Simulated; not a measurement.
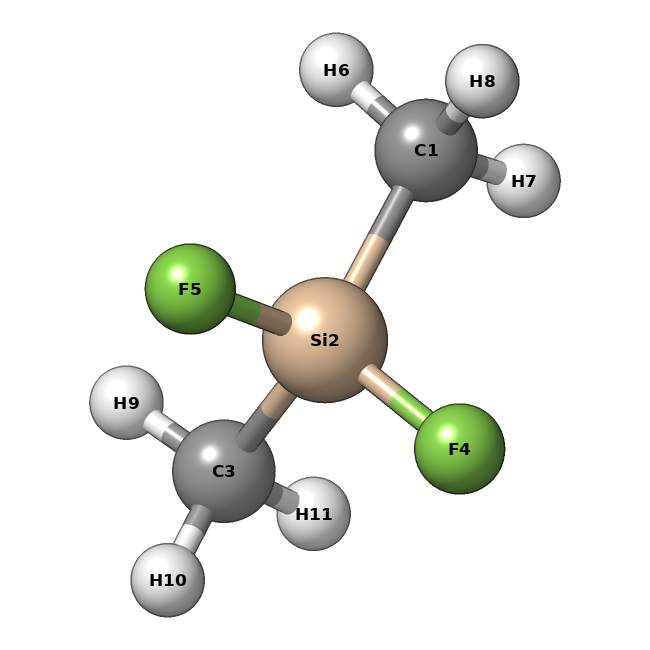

The computed structure is the end point of a PBE0-D4/def2-TZVP optimisation.

Which atoms are bonded, and how long are the bonds?

```csv
bond,length (Å),order
C1–Si2,1.845,single
C1–H6,1.093,single
C1–H7,1.093,single
C1–H8,1.092,single
Si2–C3,1.845,single
Si2–F4,1.596,single
Si2–F5,1.596,single
C3–H9,1.093,single
C3–H10,1.092,single
C3–H11,1.093,single
```

A run of the PBE0-D4/def2-TZVP relaxation behind this (11 atoms in its input) took 18 s on 4 threads of Arm Neoverse V2. The host was shared, so the time is rough. The program was a development build.
